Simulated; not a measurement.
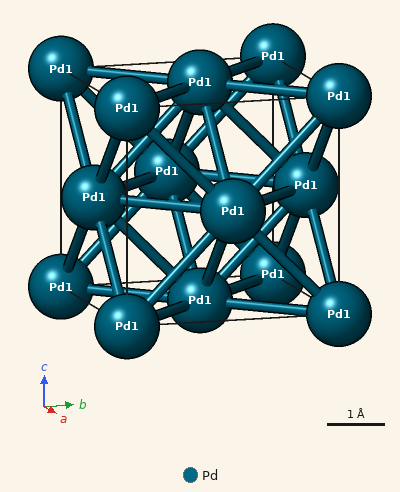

Figure 1. The input geometry (ball-and-stick view of the cell 4 times as large as that of the calculation, set on its symmetry axes, seen slightly off an axis; atoms are numbered from 1 in the order of the input). Near neighbours in the crystal (not all of them lie inside the picture): Pd has 12 Pd at 2.76 Å.

# Run report: Pd, single-point calculation

- system: Pd (Fm-3m, 1 atom in the cell)
- method: DFT, r2SCAN, PAW with the program's default frozen-core files, scalar-relativistic, no spin polarisation

It belongs to a series of runs on one base structure; here: PAW files. Figures and captions count atoms from 1; the log counts them from 0 in places.

**Log**
```
Engine: dft, x86_64-unknown-linux-gnu
Pseudopotentials: kind: paw
Pseudopotential: Pd, paw, valence charge 18, recommended cutoff 500 eV (meta_gga), Pd.paw
Functional definition: r2SCAN
  parameter k0 = 0.174
  parameter k1 = 0.065
  parameter a1 = 4.9479
  exchange = r2scan_x(k0 = k0, k1 = k1, a1 = a1)
  correlation = r2scan_c
Crystal: 1 atoms, lattice volume = 14.932 Å³
Basis set: ecut = 500 eV, 339 PW (Γ), exchange–correlation on 96×96×96 points (64 copies of the dense FFT grid, shifted against one another)
Bands: 13, of which v1, the nominal top of the filled ones, is band 9 counted from 1 (8 counted from 0)
Symmetry: 48 space group operations
Space group: Fm-3m (ITA 225), of the structure as read, at distance tolerance 2.5e-5 Å
k-points: 328 of 10648
Non-local potential: Pd, projectors of the file, l = 0: 2, l = 1: 2, l = 2: 2, l = 3: 1
PAW form: soft (Blöchl's): semilocal exchange-correlation on the pseudo side does not see the compensation charge
PAW frozen core: Pd, regenerated for the run's functional (the file was generated under x = pbe(κ = 0.804, μ = 0.2195149727645171), c = pbe(β = 0.06672455060314922))
PAW one-centre angular grid: Pd, 590 points (default); XC on 160 Gauss nodes
Initial density: superposition of atomic densities (neutral atoms: chi_scale 0, normalization atom), corrected by the library's trained network
Initial wavefunctions: pseudopotential atomic-orbital guess
Functional: x = r2scan, c = r2scan; τ floored in thin density (d = 2e-4 eV/Å³)
SCF iter   1: F=—  HF=-6985.738298 eV  |F-HF|=—  |Δ(HF+E_count)|=         —  Δρ=2.12e-2  dr2=5.05e-2  dr2_τ=9.44e-3  ethr=1.77e-3  ⟨swp⟩=5.8  Hψ=25135  notcnv=0
preconditioner: auto → none  [metal: Δε(μ)=0.005 eV  Ē_g=14.844 eV  σ=0.050 eV  W_gap=0.03  n_scr=8 (ndim 8)  ℏωp=30.4 eV  f_vac=0.000  D(μ)=2.15/eV (n_scr^D=26)  sad-step TF]
SCF iter   2: F=—  HF=-6985.743563 eV  |F-HF|=—  |Δ(HF+E_count)|=   5.27e-3  Δρ=9.14e-3  dr2=4.41e-3  dr2_τ=1.15e-3  ethr=2.81e-4  ⟨swp⟩=2.0  Hψ=8104  notcnv=0
SCF iter   3: F=—  HF=-6985.745390 eV  |F-HF|=—  |Δ(HF+E_count)|=   1.83e-3  Δρ=4.49e-3  dr2=2.70e-3  dr2_τ=1.32e-4  ethr=2.45e-5  ⟨swp⟩=2.2  Hψ=7052  notcnv=0
SCF iter   4: F=—  HF=-6985.745009 eV  |F-HF|=—  |Δ(HF+E_count)|=   3.80e-4  Δρ=9.11e-4  dr2=1.25e-4  dr2_τ=3.39e-6  ethr=1.50e-5  ⟨swp⟩=2.1  Hψ=5613  notcnv=0
SCF iter   5: F=—  HF=-6985.745028 eV  |F-HF|=—  |Δ(HF+E_count)|=   1.88e-5  Δρ=3.61e-4  dr2=1.61e-5  dr2_τ=8.76e-7  ethr=6.94e-7  ⟨swp⟩=2.1  Hψ=6246  notcnv=0
SCF iter   6: F=—  HF=-6985.745033 eV  |F-HF|=—  |Δ(HF+E_count)|=   4.51e-6  Δρ=1.45e-4  dr2=2.74e-6  dr2_τ=1.01e-7  ethr=8.97e-8  ⟨swp⟩=1.2  Hψ=4560  notcnv=0
SCF iter   7: F=—  HF=-6985.745032 eV  |F-HF|=—  |Δ(HF+E_count)|=   5.31e-7  Δρ=3.86e-5  dr2=2.05e-7  dr2_τ=5.85e-9  ethr=1.52e-8  ⟨swp⟩=2.0  Hψ=6063  notcnv=0
SCF iter   8: F=-6985.745032 eV  HF=-6985.745032 eV  |F-HF|=9.57e-9  |Δ(HF+E_count)|=   3.55e-8  Δρ=1.05e-5  dr2=1.44e-8  dr2_τ=4.80e-10  ethr=5.56e-10  ⟨swp⟩=7.2  Hψ=21330  notcnv=0
SCF 1 converged in 8 iterations: F = -6985.745032 eV  dr2 = 1.44e-8
  greatest PAW one-centre occupation: 1.003 electrons in one spin orbital (limit 2), on the Pd atom at site 0 (counted from 0), in its partial waves of l = 0
```

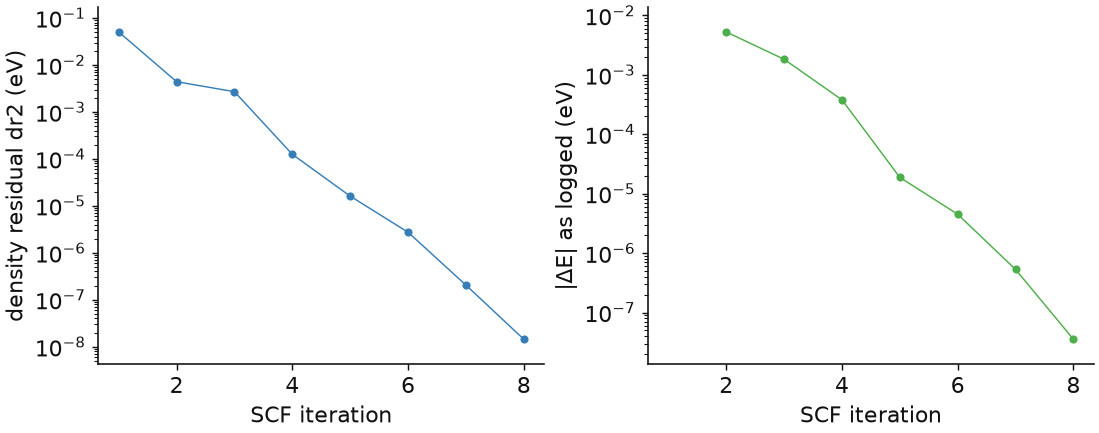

Figure 2. Convergence of the self-consistent field: density residual dr2 and size of the energy change against the SCF iteration. The residual falls at every step.

```
SCF converged after 8 iterations
Free energy (F): -6985.745032 eV
Harris-Foulkes:  -6985.745032 eV  (|F-HF|=9.57e-9)
Internal energy: -6985.726953 eV  (E = F + TS)
E sigma→0 (E₀):  -6985.735992 eV
Entropy (-TS):   -0.018079 eV (-18.079 meV/atom)
Fermi energy:    19.290199 eV
--- Per-component energies (eV) ---
  E_band       = -159.265190
  E_kinetic    = 515.314236
  E_local      = -1770.478244  (includes V_loc(G=0)·N_el)
  E_nonlocal   = 217.750374
  E_hartree    = 720.620742
  E_xc         = -160.246857
  E_vxc        = -232.385725  (∫ρ·V_xc dr)
  E_paw        = -3772.128161  (= ΣΔE_a)
  E_vpaw       = -347.792693  (= ΣTr[D̂ρ^β])
  E_aug_tail   = 0.000105  (compensation charges beyond the density's cutoff)
  E_vtau       = 17.078874  (kinetic-family band-sum trace: ∫τ·v_τ [+ j·A + Jᵃ·Aᵃ] dr)
  E_ewald      = -2736.107061
  E_core_change = -0.452087  (= ΣΔE_core)
  E_smearing   = -0.018079  (= −TS)
  E_closure    = -0.000000  (closes the sum)
  Σ components = -6985.745032   (vs F -6985.745032, Δ=0.00e0)
--- Forces (eV/Å), atoms counted from 1 ---
  atom   1  Pd    -0.00000000     0.00000000    -0.00000000
  max |Σ_I F_I| component: 5.14e-33 eV/Å
--- Stress (GPa, compression-positive) ---
        0.017832       0.000000      -0.000000
       -0.000000       0.017832      -0.000000
       -0.000000      -0.000000       0.017832
  P = ⅓ Tr σ = 0.0178 GPa (0.178 kbar)
--- Band table (eV; the first three rows and the last of 328) ---
  k-point 0: bands = ["-67.1183", "-31.7891", "-31.7891", "-31.7891", "12.2372", "16.4236", "16.4236", "16.4236", "17.9962", "17.9962", "37.0320", "41.8834", "41.8834"]
  k-point 1: bands = ["-67.1172", "-31.7978", "-31.7904", "-31.7904", "12.3149", "16.3964", "16.4504", "16.4504", "17.9831", "17.9831", "37.1139", "41.3733", "41.9713"]
  k-point 2: bands = ["-67.1140", "-31.8227", "-31.7940", "-31.7940", "12.5421", "16.3244", "16.5241", "16.5241", "17.9522", "17.9522", "37.3226", "40.2172", "42.2283"]
  k-point 327: bands = ["-67.0452", "-32.0803", "-32.0466", "-31.9474", "14.9081", "15.5960", "16.2176", "17.9525", "19.5800", "28.0036", "29.2608", "30.1387", "31.4390"]
```

**File rho_z.tsv**
```
# z_ang	rho[e/angstrom^3]
# format = dft-planar-average/11
# lattice	0.000000000	1.954474494	1.954474494
# lattice	1.954474494	0.000000000	1.954474494
# lattice	1.954474494	1.954474494	0.000000000
# sites	1
# site	46	0.000000000	0.000000000	0.000000000
0.000000	2.541579e0
0.115169	2.487120e0
0.230337	2.324827e0
0.345506	2.062324e0
0.460674	1.722719e0
0.575843	1.348402e0
0.691011	9.926378e-1
0.806180	7.014626e-1
0.921348	4.964068e-1
1.036517	3.701881e-1
1.151685	2.994286e-1
1.266854	2.632583e-1
1.382022	2.518919e-1
1.497191	2.632583e-1
1.612359	2.994286e-1
1.727528	3.701881e-1
1.842696	4.964068e-1
1.957865	7.014626e-1
2.073033	9.926378e-1
2.188202	1.348402e0
2.303370	1.722719e0
2.418539	2.062324e0
2.533707	2.324827e0
2.648876	2.487120e0
```

**File v_z.tsv**
```
# z_ang	v_es[eV]	v_tot[eV]
# format = dft-planar-average/11
# xc	r2scan
# density_cutoff_ev	2000
# datasets	Pd=:simpson_from_first_knot:soft:shift=0
# lattice	0.000000000	1.954474494	1.954474494
# lattice	1.954474494	0.000000000	1.954474494
# lattice	1.954474494	1.954474494	0.000000000
# sites	1
# site	46	0.000000000	0.000000000	0.000000000
0.000000	1.149508e0	-1.546574e1
0.115169	1.550710e0	-1.500565e1
0.230337	2.693258e0	-1.368546e1
0.345506	4.418686e0	-1.163879e1
0.460674	6.531573e0	-9.025617e0
0.575843	8.861295e0	-5.988218e0
0.691011	1.128715e1	-2.648967e0
0.806180	1.370907e1	7.639528e-1
0.921348	1.598592e1	3.961760e0
1.036517	1.790681e1	6.723214e0
1.151685	1.926131e1	8.747391e0
1.266854	1.998484e1	9.789613e0
1.382022	2.019522e1	1.005610e1
1.497191	1.998484e1	9.789613e0
1.612359	1.926131e1	8.747391e0
1.727528	1.790681e1	6.723214e0
1.842696	1.598592e1	3.961760e0
1.957865	1.370907e1	7.639528e-1
2.073033	1.128715e1	-2.648967e0
2.188202	8.861295e0	-5.988218e0
2.303370	6.531573e0	-9.025617e0
2.418539	4.418686e0	-1.163879e1
2.533707	2.693258e0	-1.368546e1
2.648876	1.550710e0	-1.500565e1
```

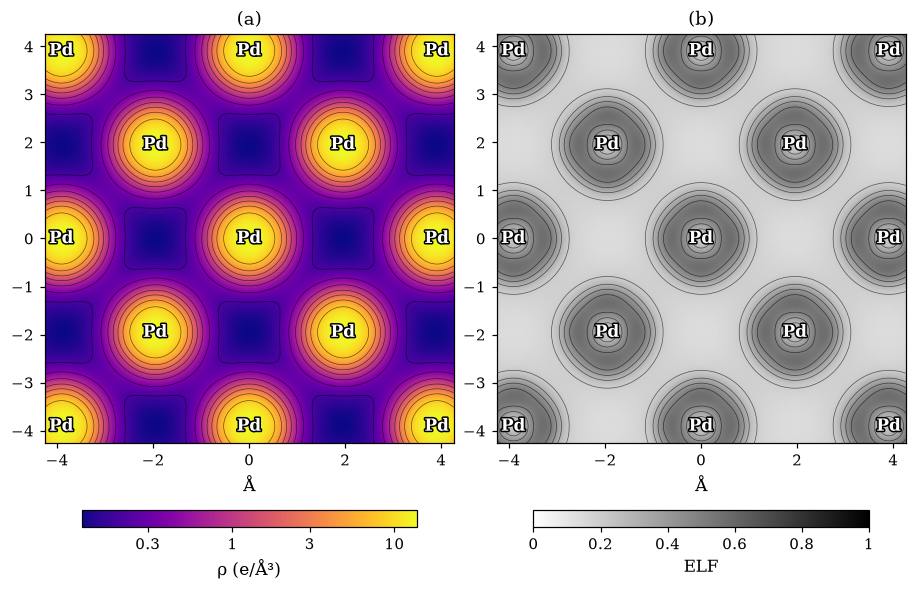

Figure 3. (a) valence charge density (pseudo); (b) electron localisation function on the (010) plane of the conventional cell. Atoms in the plane: Pd. Pd–Pd (2.76 Å): ρ at the midpoint is about 0.29 e/Å³; the ELF is about 0.20 at the midpoint (no localised pair between them). Away from the nuclei the density in this plane falls to 0.12 e/Å³ at its lowest. The strong features right at Pd lie inside the PAW spheres (semicore, d or f shells) and say nothing about bonding. Core electrons are frozen (PAW), so the fields are smoothed inside the atomic spheres.

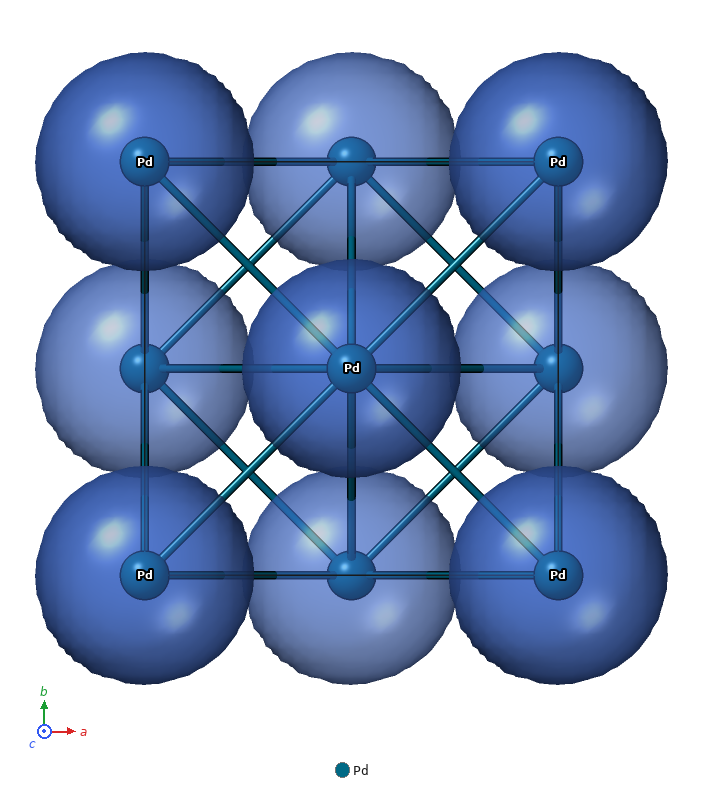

Figure 4. Isosurface of the valence electron density at 0.6 e/Å³ (blue), seen along the c axis. Sticks mark near contacts. The outline is the cell set on symmetry axes. At this value the density breaks into separate islands; it holds about 85 % of the electrons treated as valence (semicore included). It is pinched off along the Pd–Pd (2.76 Å) contacts. On the grid the lowest density along these lines, outside the cores, is 0.29 e/Å³ (Pd–Pd, 2.76 Å).

This output came from the following input.

**Input**
```yaml
crystal:
  lattice:
    - [0.0, 1.9544744939, 1.9544744939]
    - [1.9544744939, 0.0, 1.9544744939]
    - [1.9544744939, 1.9544744939, 0.0]
  atoms:
    - { symbol: Pd, position: [0.0, 0.0, 0.0] }
kpoints:
  mp_grid: { grid: [22, 22, 22] }
scf:
  occupations: { method: fermi_dirac, width: 0.05 }
hamiltonian:
  xc: r2scan
  pseudopotentials: { kind: paw }
output:
  forces: true
  stress: true
  eigenvalues: true
  write_density: true
  write_potential: true
  elf: true
  volumetric_format: npy
```

Run as:
```bash
dft run input.yaml --threads 1 --pin off --max-ram 3072MiB --backend cpu --events-out ev --progress --plain --runs-dir out
```

**Results in brief**

```tsv
quantity	value
outcome	converged
space group (tolerance 0.01 Å)	Fm-3m (225)
electrons treated	18
free energy	−6985.7450 eV
Fermi energy	19.290 eV
pressure	0.02 GPa
largest force (length of the vector)	under 0.001 eV/Å
hardware	1 thread of AMD EPYC (Zen 4), 64 GiB of memory available, shared host
wall time	6.6 s
peak memory	0.46 GiB
```
